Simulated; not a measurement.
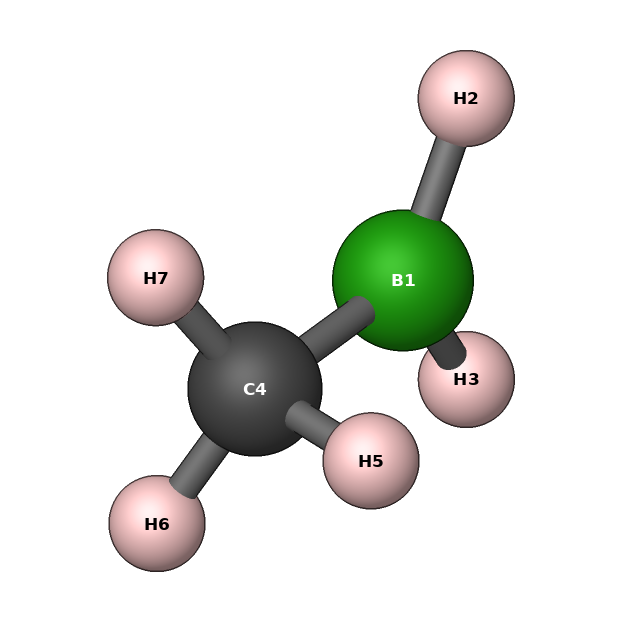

The questions are on Mulliken charges. The computed structure is the end point of a PBE0-D4/def2-TZVP optimisation. Level of theory: RKS PBE0-D4/def2-TZVP.

> Which atom carries the highest charge (most positive or least negative)?

H5 (0.15 e).

> And the lowest?

C4 (−0.42 e).

Give the Mulliken charges atom by atom.

```
atom  value (e)
  B1      −0.03
  H2       0.01
  H3       0.01
  C4      −0.42
  H5       0.15
  H6       0.14
  H7       0.14
```

Mulliken values depend strongly on the basis set and can even reverse the polarity of a bond.

Time and hardware: the PBE0-D4/def2-TZVP vibrational analysis behind this (7 atoms in its input) took 14 s of wall time on 4 threads of Arm Neoverse V1. The host was shared with other jobs. The program was a development build.
